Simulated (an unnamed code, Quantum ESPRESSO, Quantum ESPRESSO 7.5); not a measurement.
# 1T-HfO2, 1 layer against a metal electrode

Aim: potential against charge for 1T-HfO2, 1 layer facing a metal electrode, and the capacitance that follows.

Calculated with Quantum ESPRESSO 7.5; plane-wave DFT, PBE, GBRV ultrasoft pseudopotentials (geometry by the unnamed code with PAW datasets; geometry under PBE).

## 1. The structure

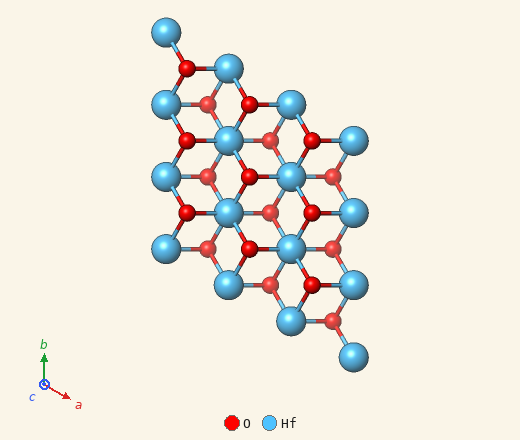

Start, viewed from above; oxygen red, hafnium blue. 3×3×1 cells are drawn. Some periodic images of atoms are drawn too.

The cell holds 3 atoms: 2 O and 1 Hf. Its edges and angles: a = 3.240 Å, b = 3.240 Å, c = 18.519 Å, α = 90.0°, β = 90.0°, γ = 120.0°. It derives from HfO2. Vacuum lies along c.

This sheet is a model structure: its symmetry is held, and its stability is not tested here.

## 2. Geometry from the unnamed code

A relaxation in the unnamed code fixes the structure of this slab for the runs on it.

input.yaml reads:

```yaml
crystal:
  lattice:
    - [3.24, 0.0, 0.0]
    - [-1.62, 2.8059223083, 0.0]
    - [0.0, 0.0, 18.5185908759]
  atoms:
    - { symbol: O, position: [0.6666666667, 0.3333333333, 0.4319983121] }
    - { symbol: Hf, position: [0.0, 0.0, 0.5] }
    - { symbol: O, position: [0.3333333333, 0.6666666667, 0.5680016879] }
kpoints:
  mp_grid: { grid: [12, 12, 1] }
hamiltonian:
  xc: pbe
scf:
  occupations: { method: fermi_dirac, width: 0.05 }
  convergence: { dr2_threshold: 1.0e-08 }
efield:
  axis: 3
  dipole_correction: true
  ramp_position: 0.97
  ramp_width: 0.04
relax:
  f_tol: 0.01
  cell: { fix: [c, alpha, beta] }
output:
  write_potential: true
  write_density: true
  volumetric_format: npy
```

Launch:

```sh
> dft run input.yaml --threads 4 --pin off --max-ram 8192MiB --backend cpu --events-out ev --progress --plain --runs-dir out
```

Numbers of over 12 decimals in the logs are rounded to 6 here.

Output:

```text
Warning: relax.cell: scf.convergence.dr2_threshold = 1e-8 eV is looser than the 3e-10 eV advised for a relaxation that steers and ends on the stress (1e-10 eV for each atom of the cell: 3). What an SCF threshold leaves in a stress goes as its square root, and in the free energy as the threshold itself, and one threshold admits the most on a small cell: [figures from the program's tests cut] Set scf.convergence.dr2_threshold to 3e-10 eV or tighter. The threshold is an SCF's pass mark: one that does not reach it within its budget of iterations ends unconverged, or closes short of it on a stop that the run arms, and scf.convergence.dr2_threshold's page says what that costs each kind of run
Engine: dft, aarch64-unknown-linux-gnu
Pseudopotentials: kind: paw
Pseudopotential: O, paw, valence charge 6, recommended cutoff 420 eV (normal), O.paw
Pseudopotential: Hf, paw, valence charge 26, recommended cutoff 420 eV (normal), Hf.paw
Functional definition: PBE
  parameter kappa = 0.804
  parameter beta = 0.066725
  exchange = pbe_x(kappa = kappa, mu = beta*pi^2/3)
  correlation = pbe_c(beta = beta)
Crystal: 3 atoms, lattice volume = 168.356 Å³
Basis set: ecut = 420 eV, 3337 PW (Γ), exchange–correlation on 48×48×250 points (8 copies of the dense FFT grid, shifted against one another)
Bands: 23, of which v1, the nominal top of the filled ones, is band 19 counted from 1 (18 counted from 0)
Symmetry: 6 space group operations
k-points: 19 of 144 (time reversal used)
Non-local potential: O, projectors of the file, l = 0: 2, l = 1: 2, l = 2: 1
Non-local potential: Hf, projectors of the file, l = 0: 3, l = 1: 2, l = 2: 2, l = 3: 3
PAW form: soft (Blöchl's): semilocal exchange-correlation on the pseudo side does not see the compensation charge
PAW one-centre angular grid: O, 110 points (default); XC on 64 Gauss nodes
PAW one-centre angular grid: Hf, 590 points (default); XC on 64 Gauss nodes
Initial density: superposition of atomic densities (neutral atoms: chi_scale 0, normalization atom), corrected by the library's trained network
Initial wavefunctions: pseudopotential atomic-orbital guess
Functional: x = pbe(κ = 0.804, μ = 0.219515), c = pbe(β = 0.066725)
SCF iter   1: F=—  HF=-16859.761532 eV  |F-HF|=—  |Δ(HF+E_count)|=         —  Δρ=2.44e-3  dr2=1.32e-2  ethr=1.77e-3  p=0.000 e·Å  D=2.41e-5 V/Å  ΔV_dip=-0.00 eV  dr2_dipole=6.56e-9  V_vac-E_F(+/−)=7.03/7.03 eV  ⟨swp⟩=6.9  Hψ=2176  notcnv=0
efield: sawtooth ramp at fractional position 0.9700 (set: `efield.ramp_position`, or a place that a band, a saddle search or an elastic batch's reference lends), width 0.0400; the density the first Hamiltonian is built on has a dipole p = 0.000 e·Å; the dipole correction subtracts the counter field D = 2.41e-5 V/Å, which shifts the + side's vacuum level by -0.00 eV against the − side's; the planar-averaged density in the ramp window peaks in size at 5.7e-6 e/Å³
preconditioner: auto → none  [insulator: Δε(μ)=3.186 eV  Ē_g=17.059 eV  σ=0.050 eV  W_gap=1.00  n_scr=12 (ndim 8)  ℏωp=17.2 eV  f_vac=0.731  D(μ)=0.00/eV (n_scr^D=0)  ε∞_Penn≈2.0]
SCF iter   2: F=—  HF=-16859.764057 eV  |F-HF|=—  |Δ(HF+E_count)|=   2.53e-3  Δρ=3.00e-3  dr2=1.71e-2  ethr=3.46e-5  p=-0.000 e·Å  D=-3.53e-5 V/Å  ΔV_dip=0.00 eV  dr2_dipole=4.02e-8  V_vac-E_F(+/−)=7.07/7.07 eV  ⟨swp⟩=2.6  Hψ=1055  notcnv=0
SCF iter   3: F=—  HF=-16859.760974 eV  |F-HF|=—  |Δ(HF+E_count)|=   3.08e-3  Δρ=6.23e-4  dr2=6.24e-4  ethr=3.46e-5  p=0.000 e·Å  D=3.65e-5 V/Å  ΔV_dip=-0.00 eV  dr2_dipole=3.13e-8  V_vac-E_F(+/−)=7.10/7.10 eV  ⟨swp⟩=2.0  Hψ=771  notcnv=0
SCF iter   4: F=—  HF=-16859.761368 eV  |F-HF|=—  |Δ(HF+E_count)|=   3.95e-4  Δρ=1.18e-4  dr2=1.83e-5  ethr=1.64e-6  p=-0.000 e·Å  D=-1.38e-4 V/Å  ΔV_dip=0.00 eV  dr2_dipole=5.83e-7  V_vac-E_F(+/−)=7.15/7.15 eV  ⟨swp⟩=2.9  Hψ=817  notcnv=0
SCF iter   5: F=—  HF=-16859.761456 eV  |F-HF|=—  |Δ(HF+E_count)|=   8.75e-5  Δρ=1.30e-4  dr2=5.55e-5  ethr=4.82e-8  p=0.000 e·Å  D=5.08e-4 V/Å  ΔV_dip=-0.01 eV  dr2_dipole=7.54e-6  V_vac-E_F(+/−)=7.16/7.17 eV  ⟨swp⟩=3.0  Hψ=867  notcnv=0
SCF iter   6: F=—  HF=-16859.761459 eV  |F-HF|=—  |Δ(HF+E_count)|=   2.82e-6  Δρ=1.07e-4  dr2=3.88e-5  ethr=4.82e-8  p=-0.000 e·Å  D=-4.29e-4 V/Å  ΔV_dip=0.01 eV  dr2_dipole=5.34e-6  V_vac-E_F(+/−)=7.17/7.16 eV  ⟨swp⟩=2.7  Hψ=754  notcnv=0
SCF iter   7: F=—  HF=-16859.761453 eV  |F-HF|=—  |Δ(HF+E_count)|=   5.91e-6  Δρ=4.80e-5  dr2=7.74e-6  ethr=4.82e-8  p=-0.000 e·Å  D=-1.90e-4 V/Å  ΔV_dip=0.00 eV  dr2_dipole=1.06e-6  V_vac-E_F(+/−)=7.17/7.16 eV  ⟨swp⟩=2.0  Hψ=482  notcnv=0
SCF iter   8: F=—  HF=-16859.761335 eV  |F-HF|=—  |Δ(HF+E_count)|=   1.18e-4  Δρ=1.11e-5  dr2=4.05e-7  ethr=2.04e-8  p=-0.000 e·Å  D=-4.10e-5 V/Å  ΔV_dip=0.00 eV  dr2_dipole=5.38e-8  V_vac-E_F(+/−)=7.17/7.16 eV  ⟨swp⟩=2.0  Hψ=479  notcnv=0
SCF iter   9: F=-16859.761335 eV  HF=-16859.761335 eV  |F-HF|=2.88e-9  |Δ(HF+E_count)|=   1.91e-8  Δρ=7.99e-7  dr2=2.38e-9  ethr=2.63e-11  p=-0.000 e·Å  D=-5.78e-6 V/Å  ΔV_dip=0.00 eV  dr2_dipole=3.92e-10  V_vac-E_F(+/−)=7.17/7.17 eV  ⟨swp⟩=9.2  Hψ=3736  notcnv=0
SCF 1 converged in 9 iterations: F = -16859.761335 eV  dr2 = 2.38e-9
  greatest PAW one-centre occupation: 0.999 electrons in one spin orbital (limit 2), on the Hf atom at site 1 (counted from 0), in its partial waves of l = 0
relax step   1: F+E_penalty+E_count = -16859.76133525 eV  Δ(F+E_penalty+E_count) = +0.000e0 eV  max|allowed force component| = 4.042e0 eV/Å  Δτ_max = 0.0000 Å  P = -5.734 GPa  Ω = 168.356 Å³  fix = [c, alpha, beta]  reactions: c -9.687 GPa  (9 SCF iters, accepted)
Crystal: 3 atoms, lattice volume = 167.775 Å³
Initial density: handed on by an earlier stage of this run
Initial wavefunctions: those handed on with the density
iter 1 solved again at ethr=1.31e-3 eV; its pass at ethr=3.10e-3 eV (dr2=4.96e-1 eV) is discarded
SCF iter   1: F=—  HF=-16861.064102 eV  |F-HF|=—  |Δ(HF+E_count)|=         —  Δρ=1.63e-2  dr2=4.99e-1  ethr=1.31e-3  p=-0.000 e·Å  D=-5.11e-7 V/Å  ΔV_dip=0.00 eV  dr2_dipole=1.51e-9  V_vac-E_F(+/−)=7.12/7.12 eV  ⟨swp⟩=1.2  Hψ=2723  notcnv=0
efield: sawtooth ramp at fractional position 0.9700 (set: `efield.ramp_position`, or a place that a band, a saddle search or an elastic batch's reference lends), width 0.0400; the density the first Hamiltonian is built on has a dipole p = -0.000 e·Å; the dipole correction subtracts the counter field D = -5.11e-7 V/Å, which shifts the + side's vacuum level by +0.00 eV against the − side's; the planar-averaged density in the ramp window peaks in size at 2.5e-6 e/Å³
[...]
SCF iter   7: F=—  HF=-16860.985178 eV  |F-HF|=—  |Δ(HF+E_count)|=   1.14e-4  Δρ=2.73e-5  dr2=2.10e-6  ethr=3.51e-9  p=0.000 e·Å  D=1.05e-4 V/Å  ΔV_dip=-0.00 eV  dr2_dipole=1.61e-7  V_vac-E_F(+/−)=5.32/5.32 eV  ⟨swp⟩=3.0  Hψ=832  notcnv=0
SCF iter   8: F=—  HF=-16860.985177 eV  |F-HF|=—  |Δ(HF+E_count)|=   3.90e-7  Δρ=1.07e-5  dr2=3.10e-7  ethr=3.51e-9  p=-0.000 e·Å  D=-1.55e-5 V/Å  ΔV_dip=0.00 eV  dr2_dipole=2.06e-9  V_vac-E_F(+/−)=5.32/5.32 eV  ⟨swp⟩=2.0  Hψ=534  notcnv=0
SCF iter   9: F=-16860.985177 eV  HF=-16860.985177 eV  |F-HF|=6.95e-10  |Δ(HF+E_count)|=   1.18e-7  Δρ=1.12e-6  dr2=2.06e-9  ethr=2.63e-11  p=-0.000 e·Å  D=-2.00e-6 V/Å  ΔV_dip=0.00 eV  dr2_dipole=1.57e-13  V_vac-E_F(+/−)=5.32/5.32 eV  ⟨swp⟩=8.7  Hψ=3762  notcnv=0
SCF 3 converged in 9 iterations: F = -16860.985177 eV  dr2 = 2.06e-9
relax step   3: F+E_penalty+E_count = -16860.98517703 eV  Δ(F+E_penalty+E_count) = -1.178e-1 eV  max|allowed force component| = 3.618e-1 eV/Å  Δτ_max = 0.1070 Å  P = +0.977 GPa  Ω = 167.775 Å³  energy of the carried Pulay correction = +5.985e-4 eV  fix = [c, alpha, beta]  reactions: c +0.663 GPa  (9 SCF iters, accepted)
[...]
relax step   4: F+E_penalty+E_count = -16860.99344976 eV  Δ(F+E_penalty+E_count) = -8.273e-3 eV  max|allowed force component| = 2.873e-2 eV/Å  Δτ_max = 0.0125 Å  P = -0.139 GPa  Ω = 169.960 Å³  energy of the carried Pulay correction = -1.642e-3 eV  fix = [c, alpha, beta]  reactions: c -0.066 GPa  (8 SCF iters, accepted)
[...]
relax step   5: F+E_penalty+E_count = -16860.99408054 eV  Δ(F+E_penalty+E_count) = -6.308e-4 eV  max|allowed force component| = 1.685e-3 eV/Å  Δτ_max = 0.0002 Å  P = -0.007 GPa  Ω = 169.557 Å³  energy of the carried Pulay correction = -1.231e-3 eV  fix = [c, alpha, beta]  reactions: c -0.013 GPa  (7 SCF iters, accepted)
Initial wavefunctions: pseudopotential atomic-orbital guess (no wavefunctions were taken with the density)
iter 1 solved again at ethr=3.79e-7 eV; its pass at ethr=3.10e-3 eV (dr2=1.44e-4 eV) is discarded
SCF iter   1: F=—  HF=-16860.995340 eV  |F-HF|=—  |Δ(HF+E_count)|=         —  Δρ=4.26e-5  dr2=2.99e-7  ethr=3.79e-7  p=-0.000 e·Å  D=-3.17e-6 V/Å  ΔV_dip=0.00 eV  dr2_dipole=5.24e-11  V_vac-E_F(+/−)=5.40/5.40 eV  ⟨swp⟩=4.0  Hψ=3532  notcnv=0
efield: sawtooth ramp at fractional position 0.9700 (set: `efield.ramp_position`, or a place that a band, a saddle search or an elastic batch's reference lends), width 0.0400; the density the first Hamiltonian is built on has a dipole p = -0.000 e·Å; the dipole correction subtracts the counter field D = -3.17e-6 V/Å, which shifts the + side's vacuum level by +0.00 eV against the − side's; the planar-averaged density in the ramp window peaks in size at 7.3e-7 e/Å³
preconditioner: auto → none  [insulator: Δε(μ)=4.833 eV  Ē_g=17.665 eV  σ=0.050 eV  W_gap=1.00  n_scr=12 (ndim 8)  ℏωp=17.1 eV  f_vac=0.752  D(μ)=0.00/eV (n_scr^D=0)  ε∞_Penn≈1.9]
SCF iter   2: F=—  HF=-16860.995352 eV  |F-HF|=—  |Δ(HF+E_count)|=   1.14e-5  Δρ=2.13e-5  dr2=1.63e-7  ethr=7.88e-10  p=0.000 e·Å  D=2.11e-6 V/Å  ΔV_dip=-0.00 eV  dr2_dipole=1.70e-10  V_vac-E_F(+/−)=5.40/5.40 eV  ⟨swp⟩=3.0  Hψ=992  notcnv=0
SCF iter   3: F=—  HF=-16860.995409 eV  |F-HF|=—  |Δ(HF+E_count)|=   5.67e-5  Δρ=1.19e-5  dr2=7.81e-8  ethr=4.29e-10  p=-0.000 e·Å  D=-7.82e-6 V/Å  ΔV_dip=0.00 eV  dr2_dipole=6.32e-10  V_vac-E_F(+/−)=5.40/5.40 eV  ⟨swp⟩=2.9  Hψ=970  notcnv=0
SCF iter   4: F=-16860.995440 eV  HF=-16860.995437 eV  |F-HF|=3.55e-6  |Δ(HF+E_count)|=   2.84e-5  Δρ=2.81e-6  dr2=9.16e-9  ethr=2.63e-11  p=0.000 e·Å  D=5.78e-6 V/Å  ΔV_dip=-0.00 eV  dr2_dipole=6.98e-10  V_vac-E_F(+/−)=5.40/5.40 eV  ⟨swp⟩=11.7  Hψ=3910  notcnv=0
SCF 6 converged in 4 iterations: F = -16860.995440 eV  dr2 = 9.16e-9
relax step   6: F+E_penalty+E_count = -16860.99544042 eV  Δ(F+E_penalty+E_count) = -1.360e-3 eV  max|allowed force component| = 1.526e-3 eV/Å  Δτ_max = 0.0000 Å  P = +0.010 GPa  Ω = 169.557 Å³  fix = [c, alpha, beta]  reactions: c -0.003 GPa  stress off target by 1.71e-2 GPa on what of the cell is left free  SCF on the basis re-selected at this cell (its energy is not comparable with the rows above)  (4 SCF iters)
basis re-selected at this cell: Δ(F+E_penalty+E_count) = -1.360e-3 eV, ΔP = +0.018 GPa vs the last step (what re-selecting the basis moved, of the pressure what is left beyond the Pulay correction that the steps carried, after the strain that the cell walked since its last selection, with what the two solves' SCF thresholds leave and, on support functions, any second-order correction that the steps lacked; it is no m [...]
WARN: The output density's exchange-correlation potential varies sharply where the density is thin. Do not read a vacuum level from v_tot or v_xc, or from such a field of the output density. On a cell that repeats whose density bears no net charge and no dipole along the vacuum's axis use v_es (v_loc + v_h of the components); under efield.dipole_correction with no amplitude use v_es + v_field, which holds any externa [...]
SCF converged after 4 iterations
Free energy (F): -16860.995440 eV
Harris-Foulkes:  -16860.995437 eV  (|F-HF|=3.55e-6)
Internal energy: -16860.995440 eV  (E = F + TS)
E sigma→0 (E₀):  -16860.995440 eV
Fermi energy:    -0.993133 eV
Dipole field:    D = -0.000033 V/Å  (p = -0.000031 e·Å, saw-weighted, corrected)
Work function:   Φ+ = 5.4033 eV   Φ− = 5.4027 eV
Levels:          The Fermi level and band energies are counted from a zero that moves with the ramp; work functions are not
--- Per-component energies (eV) ---
  E_band       = -649.526179
  E_kinetic    = 769.715175
  E_local      = -38788.804457  (includes V_loc(G=0)·N_el)
  E_nonlocal   = -1147.121597
  E_hartree    = 18808.310386
  E_xc         = -446.950876
  E_vxc        = -453.558398  (∫ρ·V_xc dr)
  E_paw        = -7243.174024  (= ΣΔE_a)
  E_vpaw       = 1353.615134  (= ΣTr[D̂ρ^β])
  E_aug_tail   = 0.004923  (compensation charges beyond the density's cutoff)
  E_efield     = 0.000000  (sawtooth field / dipole correction)
  E_vefield    = 0.000231  (∫n·V_field dr)
  E_ewald      = 11187.025030
  E_smearing   = -0.000000  (= −TS)
  E_closure    = 0.000000  (closes the sum)
  Σ components = -16860.995440   (vs F -16860.995440, Δ=0.00e0)
--- Forces (eV/Å), atoms counted from 1 ---
  atom   1  O      0.00000000     0.00000000     0.00153779
  atom   2  Hf    -0.00000000    -0.00000000    -0.00004490
  atom   3  O      0.00000000    -0.00000000    -0.00145705
  max |Σ_I F_I| component: 3.58e-5 eV/Å
--- Stress (GPa, compression-positive) ---
        0.017092       0.000000       0.000000
        0.000000       0.017092       0.000000
        0.000000       0.000000      -0.003204
  P = ⅓ Tr σ = 0.0103 GPa (0.103 kbar)
--- Band table (eV; the first three rows and the last of 19) ---
  k-point 0: bands = [... 15 lower, -6.6358, -4.0188, -3.6438, -3.6438, 1.6979, 1.6979, 2.0433, 3.8776]
  k-point 1: bands = [... 15 lower, -6.5558, -3.9942, -3.8636, -3.7455, 1.6894, 1.8618, 2.2568, 3.9414]
  k-point 2: bands = [... 15 lower, -6.3546, -4.5984, -3.9874, -3.6750, 1.6320, 2.2792, 2.6887, 4.0832]
  k-point 18: bands = [... 15 lower, -6.2748, -4.5132, -4.5131, -4.0886, 1.6170, 2.9558, 2.9558, 6.5367]
--- Relaxed structure (5 steps of the walk, 5 accepted, 1 SCFs on fresh bases) ---
  F+E_penalty+E_count = -16860.99544042 eV   max|allowed force component| = 1.526e-3 eV/Å   (the final SCF, on the basis selected at the relaxed cell)
  cell:  # Å, volume = 169.5569 Å³
    - [3.251535, 4.268704628850206e-19, 0]
    - [-1.625767, 2.815912, 0]
    - [0, 0, 18.5185908759]
  atoms:
    - { symbol: O, position: [0.666667, 0.333333, 0.447615] }
    - { symbol: Hf, position: [0, 0, 0.500000] }
    - { symbol: O, position: [0.333333, 0.666667, 0.552385] }
```

Wall time 18 s (4 threads of Arm Neoverse N1, shared host); peak memory 0.46 GiB.

Relaxation path:

| step | energy less that of the first step (eV) | largest force component (eV/Å) | pressure (GPa) | volume (Å³) |
| --- | --- | --- | --- | --- |
| 1 | 0.0000 | 4.0416 | -5.73 | 168.36 |
| 2 | -1.1060 | 1.4250 | -1.81 | 167.78 |
| 3 | -1.2238 | 0.3618 | 0.98 | 167.78 |
| 4 | -1.2321 | 0.0287 | -0.14 | 169.96 |
| 5 | -1.2327 | 0.0017 | -0.01 | 169.56 |
| 6* | -1.2341 | 0.0015 | 0.01 | 169.56 |

Relaxation steps marked * repeat the geometry before them on a plane-wave basis chosen anew for their cell, so energy and pressure can jump there.

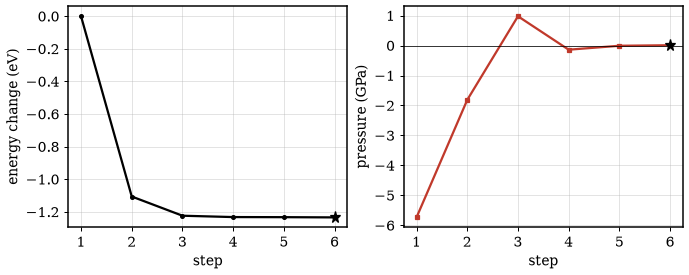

Energy and pressure along the relaxation. Stars mark steps on a basis chosen anew.

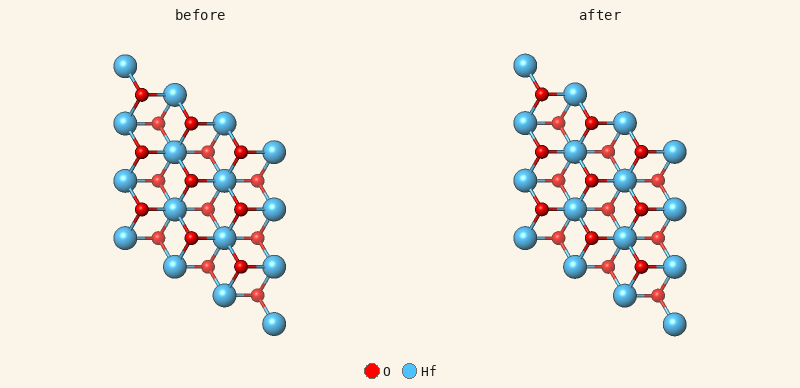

The structure before and after the relaxation, drawn at the same scale.

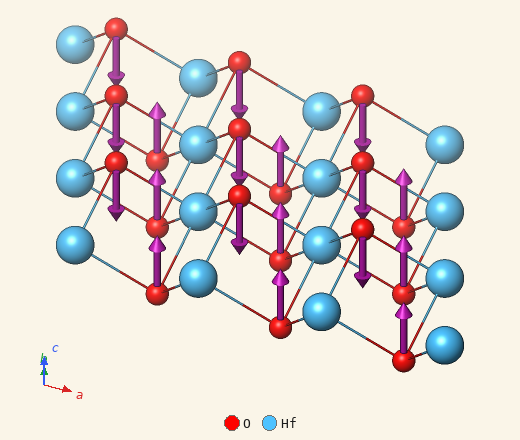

Displacements in the relaxation, exaggerated, measured against the changing cell; the longest in the cell stands for 0.29 Å. 3×3×1 cells are drawn. Some periodic images of atoms are drawn too.

| cell as run | before | after | change |
| --- | --- | --- | --- |
| a (Å) | 3.240 | 3.252 | +0.4 % |
| b (Å) | 3.240 | 3.252 | +0.4 % |

The atoms that moved most (Å, along periodic axes as changes of fractional coordinates times the final cell, across vacuum about the mean position):

| atom | dx | dy | dz | length |
| --- | --- | --- | --- | --- |
| O1 | 0.000 | 0.000 | 0.289 | 0.289 |
| O3 | 0.000 | 0.000 | -0.289 | 0.289 |

Final coordinates:

```cif
data_structure
_symmetry_space_group_name_H-M 'P 1'
_symmetry_Int_Tables_number 1
_cell_length_a 3.2515
_cell_length_b 3.2515
_cell_length_c 18.5186
_cell_angle_alpha 90.000
_cell_angle_beta 90.000
_cell_angle_gamma 120.000
_cell_volume 169.56
loop_
_atom_site_label
_atom_site_type_symbol
_atom_site_fract_x
_atom_site_fract_y
_atom_site_fract_z
_atom_site_occupancy
O1 O 0.66667 0.33333 0.44762 1
Hf2 Hf 0.00000 0.00000 0.50000 1
O3 O 0.33333 0.66667 0.55238 1
```

Numbers from this step:

```
free energy                                                      : -16860.9954 eV
Fermi energy                                                     : -0.9931 eV
gap by band count                                                : 4.833 eV
symmetry operations                                              : 6
dipole along the normal                                          : -3.07e-5 e·Å
vacuum level at the upper face over a Fermi level inside the gap : 5.403 eV
vacuum level at the lower face over a Fermi level inside the gap : 5.403 eV
```

[end of part 1 of 5]

[Logs are printed without paths, hosts, clocks, repeated set-up lines and the standing remarks that a program may print on its own settings, such as how far it seeks lower states.]

[Hosts, paths, dates, database ids (printed as entryN), source tags and the programs' standing remarks are cut or masked in the printed files.]

[Maps of the electrostatic potential energy from the unnamed code leave out the sawtooth potential of an applied field or a dipole correction, so their vacuum need not be flat; planar profiles and work functions include it.]
